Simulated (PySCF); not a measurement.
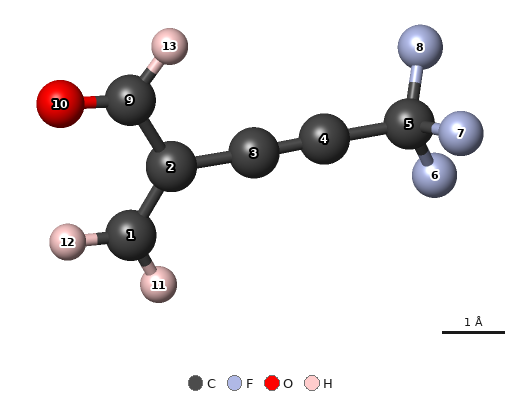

Fig. 1: The input geometry (ball-and-stick view, seen at a tilt; atoms are numbered from 1 in the order of the input). Bond lengths as drawn: C–C 1.20 to 1.49 Å, C–F 1.34 Å, C–H 1.08 to 1.10 Å and C–O 1.20 Å.

C₆H₃F₃O: excited-state calculation

System: C₆H₃F₃O, SMILES C=C(C#CC(F)(F)F)C=O.
Method: TDA wB97X-D/def2-SVPD, vertical, gas phase, core orbitals frozen in the response (PySCF 2.14.0).

The geometry comes from this level: GFN2-xTB. It belongs to a series of runs on one base structure; here: wB97X-D/def2-SVPD; 6 states, TDA; grid level 4.

## Input file
```
{"job": {"kind": "uv", "xc": "wB97X-D", "basis": "def2-SVPD", "nstates": 6, "ntriplets": 5, "tda": true, "grid": 4}, "charge": 0, "multiplicity": 1}
C     -2.117461    -0.962005    -0.071847
C     -1.270133     0.073070    -0.023295
C      0.132270    -0.090832    -0.000403
C      1.331234    -0.191204     0.020650
C      2.777015    -0.343736     0.041197
F      3.158359    -1.575065    -0.332858
F      3.288606    -0.133809     1.264437
F      3.385740     0.520302    -0.786113
C     -1.785290     1.469299     0.010297
O     -2.950737     1.750453    -0.001718
H     -1.781610    -1.984176    -0.096864
H     -3.178265    -0.770824    -0.089012
H     -0.994116     2.239015     0.047801
```

The first line tells a small driver script what to run in PySCF; the rest is the geometry in Å.

Machine: 1 CPU thread, shared host.

Run as:
```bash
OMP_NUM_THREADS=1 python <driver script> task.json out
```

## The program's output
```
coarse grid: 12720 points
cycle   1  E = -604.0989799599  dE =  2.033e+00  |g| = 1.207e+00  |ddm| = 9.776e+00
cycle   2  E = -603.8949002951  dE =  2.041e-01  |g| = 1.680e+00  |ddm| = 5.308e+00
cycle   3  E = -604.3857006950  dE = -4.908e-01  |g| = 1.778e-01  |ddm| = 3.536e+00
cycle   4  E = -604.3909626092  dE = -5.262e-03  |g| = 7.810e-02  |ddm| = 4.734e-01
cycle   5  E = -604.3920016260  dE = -1.039e-03  |g| = 2.247e-02  |ddm| = 1.714e-01
cycle   6  E = -604.3921048485  dE = -1.032e-04  |g| = 8.474e-03  |ddm| = 6.699e-02
cycle   7  E = -604.3921235073  dE = -1.866e-05  |g| = 3.181e-03  |ddm| = 2.636e-02
cycle   8  E = -604.3921266420  dE = -3.135e-06  |g| = 6.105e-04  |ddm| = 1.151e-02
final grid: 333544 points
cycle   9  E = -604.4807628500  dE = -1.599e-04  |g| = 8.158e-03  |ddm| = 4.242e-01
cycle  10  E = -604.4807665439  dE = -3.694e-06  |g| = 7.993e-03  |ddm| = 3.838e-02
cycle  11  E = -604.4807757313  dE = -9.187e-06  |g| = 9.232e-04  |ddm| = 8.018e-03
cycle  12  E = -604.4807758802  dE = -1.489e-07  |g| = 6.007e-04  |ddm| = 4.707e-03
cycle  13  E = -604.4807759498  dE = -6.955e-08  |g| = 2.560e-04  |ddm| = 1.479e-03
cycle  14  E = -604.4807759650  dE = -1.527e-08  |g| = 3.881e-05  |ddm| = 6.514e-04
cycle  15  E = -604.4807759658  dE = -7.769e-10  |g| = 1.883e-05  |ddm| = 2.640e-04
```

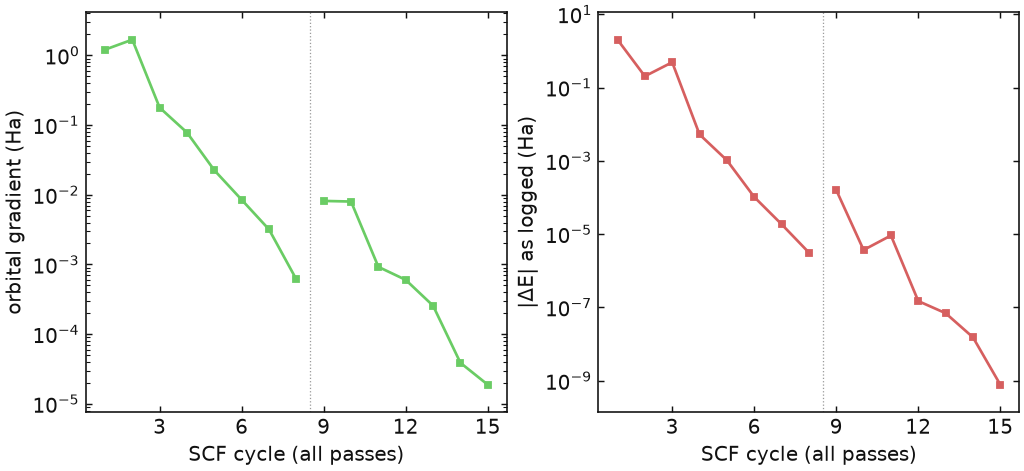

Fig. 2: Convergence of the self-consistent field: orbital gradient and size of the energy change against the SCF cycle. The dotted line marks the change from a coarse to the final integration grid. The first 8 cycles use a coarse grid, the final grid takes over at cycle 9, and the field converges after 15 cycles in all.

```
converged SCF energy = -604.4807759658

Static polarisability (au): isotropic 78.878, principal 50.124 73.084 113.427

Singlet excitations
state   eV       nm        f      main configurations
  1   3.6921    335.8   0.00022   H-1->L 0.86, H-1->L+1 0.10
  2   5.4143    229.0   0.00080   H-2->L 0.77, H-1->L+1 0.09
  3   5.4216    228.7   0.22403   H->L 0.87
  4   6.0764    204.0   0.00001   H->L+2 0.89
  5   6.4806    191.3   0.06612   H->L+1 0.59, H-2->L+2 0.16, H-1->L+2 0.11
  6   6.4937    190.9   0.00085   H-1->L+1 0.71, H-2->L 0.12

Triplet excitations (Tamm-Dancoff, eV): 3.0618 3.2174 5.1229 5.1267 5.6685
```

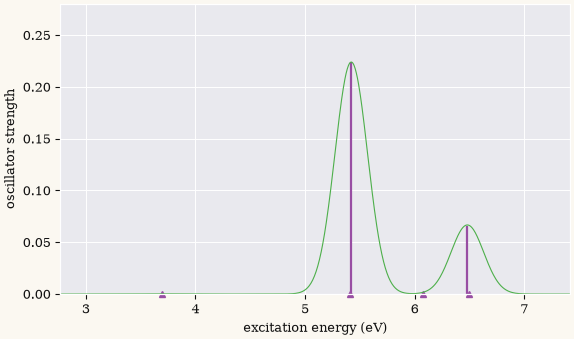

Fig. 3: Computed excitations as sticks (degenerate states added up, dark ones marked on the axis), with a Gaussian envelope of 0.35 eV full width at half maximum, scaled to the tallest. Of the 6 states the lowest lies at 3.69 eV (f = 0.000); the strongest line is at 5.42 eV, or 229 nm (f = 0.224).

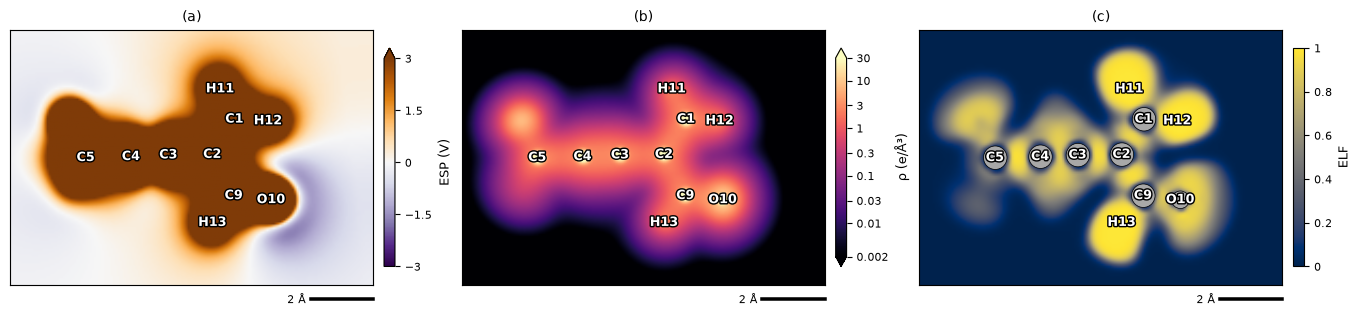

Fig. 4: (a) molecular electrostatic potential; (b) total electron density; (c) ELF on the plane of atoms C2, C1 and H12. Grey discs, where drawn, cover atomic cores. Atoms in the plane: C, O and H. C–O (1.20 Å): ρ at the midpoint is about 3.4 e/Å³; the ELF peaks at about 0.90 between the atoms; a double or triple bond. C–C (1.20 Å): ρ is about 2.7 e/Å³ halfway; the ELF peaks at about 0.90 between the atoms (a multiple bond by its length, whose ELF region spreads away from the axis). C–C (1.34 Å): ρ at the midpoint is about 2.3 e/Å³; the ELF peaks at about 0.95 between the atoms (a double or triple bond).

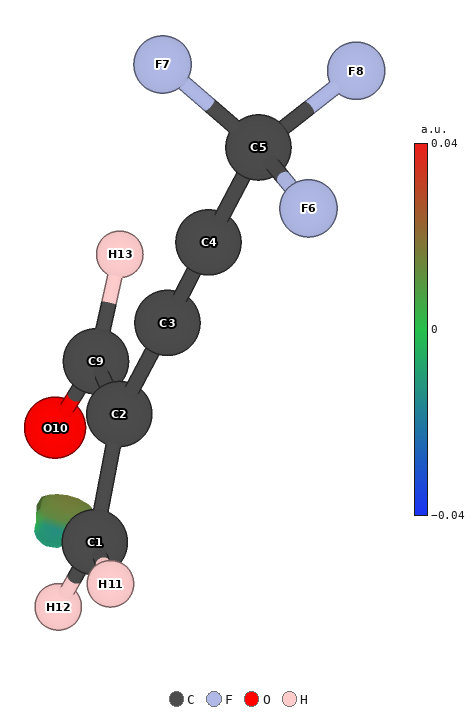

Fig. 5: Non-covalent interaction (NCI) plot: the surface where the reduced density gradient is 0.5, for densities under 0.05 a.u., coloured by sign(λ₂)ρ; seen at an oblique angle.

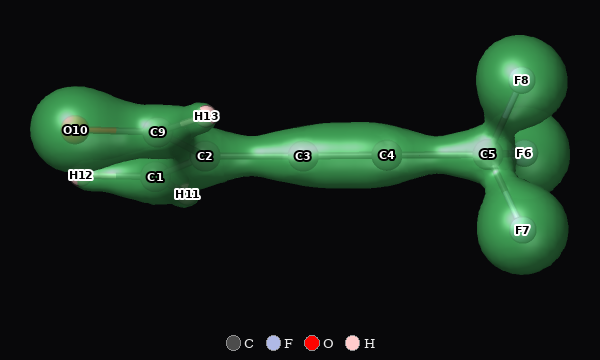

Fig. 6: Isosurface of the electron density at 1.5 e/Å³ (green), seen from the side. At this value the surface is in one piece. On the grid the lowest density along these lines, outside the cores, is 2.9 e/Å³ (C–O, 1.20 Å), 2.7 e/Å³ (C–C, 1.20 Å), 1.9 e/Å³ (C–F, 1.34 Å) and 1.9 e/Å³ (C–H, 1.08 Å).

## Results in brief

```csv
quantity,value
outcome,converged
total energy,−604.480776 hartree
HOMO,−10.13 eV
LUMO,−1.19 eV
dipole moment,1.78 D
mean polarisability,78.88 a.u.
lowest singlet excitation,3.69 eV
wall time,68 s
peak memory,1 GiB
```

## Notes

Settings chosen away from the usual ones: wB97X-D/def2-SVPD; 6 states, TDA; grid level 4.

Hardware: one thread of Arm Neoverse V1. The machine was shared with other jobs.
